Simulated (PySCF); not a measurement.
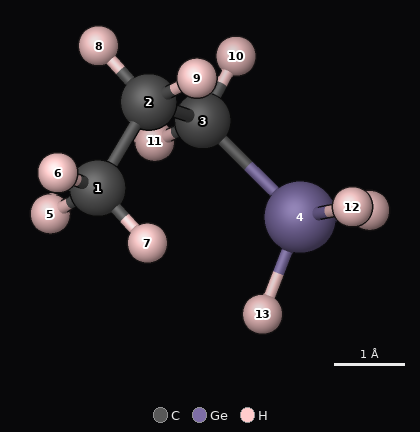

Figure 1. The structure as given in the input (ball-and-stick view, seen at a tilt; atoms are numbered from 1 in the order of the input). Sticks mark near contacts. Bond lengths as drawn: C–C 1.52 Å, C–Ge 1.98 Å, C–H 1.09 Å and Ge–H 1.50 Å.

**NMR shielding calculation, with input and output: C₃H₁₀Ge**

C₃H₁₀Ge, computed with GIAO PBE0/pcSseg-1 NMR shielding, non-relativistic, gas phase (PySCF 2.14.0).

The geometry comes from this level: GFN2-xTB. Figures and captions count atoms from 1; the log counts them from 0 in places.

Input file
```
{"job": {"kind": "nmr", "xc": "PBE0", "basis": "pcSseg-1"}, "charge": 0, "multiplicity": 1}
C     -1.604028     0.166922    -0.141200
C     -0.834496    -0.348415     1.065346
C      0.550886     0.279508     1.168225
Ge     1.718987    -0.091033    -0.382542
H     -1.698583     1.250318    -0.098180
H     -2.600940    -0.266573    -0.178032
H     -1.080040    -0.096528    -1.060447
H     -1.399146    -0.133462     1.977499
H     -0.732240    -1.434276     0.990346
H      1.049184    -0.092366     2.066696
H      0.456009     1.360851     1.288191
H      1.597704    -1.513740    -0.829873
H      1.419608     0.771504    -1.568123
H      3.156417     0.146816    -0.040047
```

The first line tells a small driver script what to run in PySCF; the rest is the geometry in Å.

Launched with:
```bash
OMP_NUM_THREADS=1 python <driver script> task.json out
```

The program's output
```
coarse grid: 47680 points
cycle   1  E = -2196.6138182646  dE = -5.720e-01  |g| = 8.853e-01  |ddm| = 3.179e+00
cycle   2  E = -2196.5865319425  dE =  2.729e-02  |g| = 8.988e-01  |ddm| = 8.957e-01
cycle   3  E = -2196.6777666997  dE = -9.123e-02  |g| = 8.866e-02  |ddm| = 5.750e-01
cycle   4  E = -2196.6791866256  dE = -1.420e-03  |g| = 3.157e-02  |ddm| = 9.428e-02
cycle   5  E = -2196.6794267413  dE = -2.401e-04  |g| = 3.911e-03  |ddm| = 2.807e-02
cycle   6  E = -2196.6794300192  dE = -3.278e-06  |g| = 7.131e-04  |ddm| = 4.601e-03
final grid: 100384 points
cycle   7  E = -2196.6794584720  dE = -5.261e-08  |g| = 7.333e-04  |ddm| = 1.949e-03
cycle   8  E = -2196.6794584392  dE =  3.286e-08  |g| = 8.747e-04  |ddm| = 1.335e-03
cycle   9  E = -2196.6794585997  dE = -1.605e-07  |g| = 5.111e-05  |ddm| = 6.460e-04
cycle  10  E = -2196.6794586002  dE = -5.448e-10  |g| = 3.542e-06  |ddm| = 5.852e-05
```

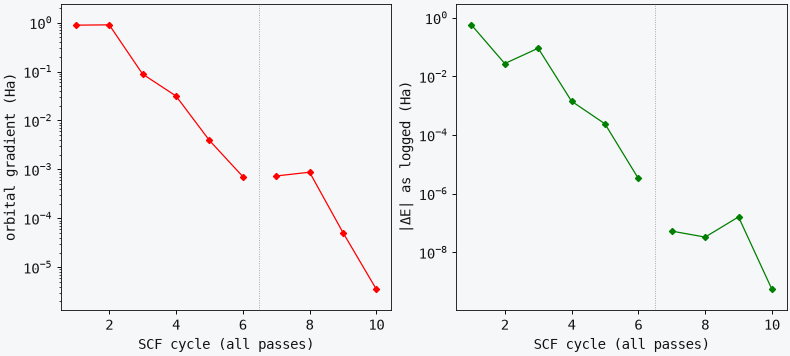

Figure 2. Convergence of the self-consistent field: orbital gradient and size of the energy change against the SCF cycle. The dotted line marks the change from a coarse to the final integration grid. The first 6 cycles use a coarse grid, the final grid takes over at cycle 7, and the field converges after 10 cycles in all.

```
converged SCF energy = -2196.6794586002

GIAO shielding tensors (ppm)
atom      isotropic    diamagn.    paramagn.     s11        s22        s33       span
  0 C      168.459     248.940     -80.481    157.674    163.847    183.858     26.184
  1 C      162.105     246.628     -84.523    157.229    158.341    170.743     13.514
  2 C      172.117     250.044     -77.927    160.927    164.182    191.242     30.314
  3 Ge    1573.076    2756.120   -1183.043   1477.492   1547.663   1694.074    216.582
  4 H       30.918      30.789       0.129     27.173     28.730     36.852      9.679
  5 H       30.457      29.357       1.100     25.900     27.344     38.126     12.226
  6 H       30.644      31.582      -0.938     25.307     32.055     34.571      9.264
  7 H       29.807      29.767       0.039     24.214     28.143     37.063     12.849
  8 H       30.290      31.158      -0.868     25.990     28.860     36.021     10.031
  9 H       30.349      30.334       0.015     24.179     28.943     37.926     13.748
 10 H       30.770      31.225      -0.455     26.015     29.048     37.246     11.231
 11 H       28.435      29.699      -1.264     21.973     23.595     39.736     17.763
 12 H       28.062      29.687      -1.625     21.270     23.671     39.245     17.974
 13 H       28.292      29.147      -0.855     21.709     22.610     40.558     18.849
```

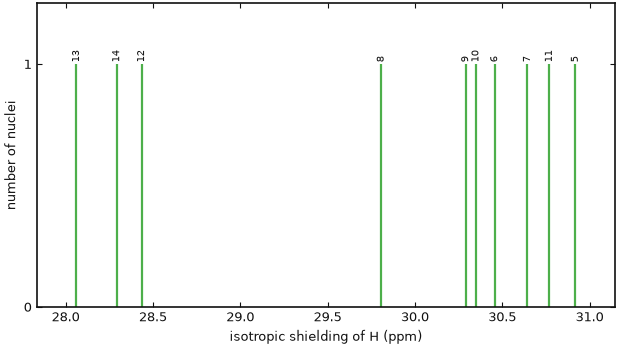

Figure 3. Isotropic shieldings of the hydrogen nuclei in this fixed geometry, labelled by atom number; shielding grows to the right, so chemical shift grows to the left. The least shielded is H13 (28.1 ppm), the most shielded H5 (30.9 ppm).

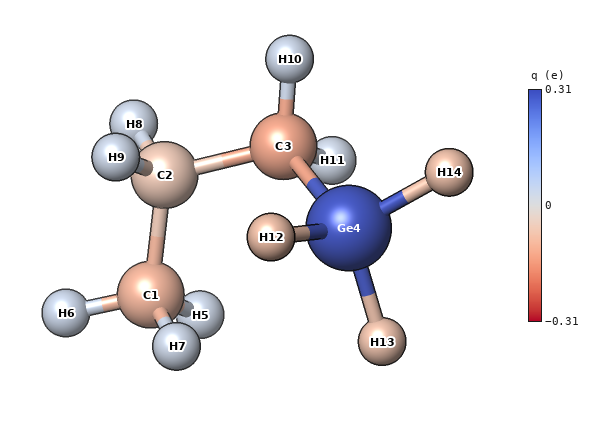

Figure 4. Hirshfeld charges, as the colour of each atom (ball-and-stick view, seen at a tilt; atoms are numbered from 1 in the order of the input). By element: C −0.14 to −0.07, Ge +0.30 and H −0.08 to +0.04 e.

Summary

| quantity | value |
| --- | --- |
| outcome | converged |
| total energy | −2196.679459 hartree |
| HOMO | −8.35 eV |
| LUMO | 1.16 eV |
| dipole moment | 0.86 D |
| isotropic shielding, C | 162.1 to 172.1 ppm |
| isotropic shielding, Ge | 1573.1 ppm |
| isotropic shielding, H | 28.1 to 30.9 ppm |
| hardware | 1 CPU thread, shared host |
| wall time | 12 s |
| peak memory | 0.76 GiB |

Notes

Spin–orbit coupling is left out, which matters for the heavy atoms.

Hardware: one thread of AMD EPYC 7B13. The machine was shared with other jobs.
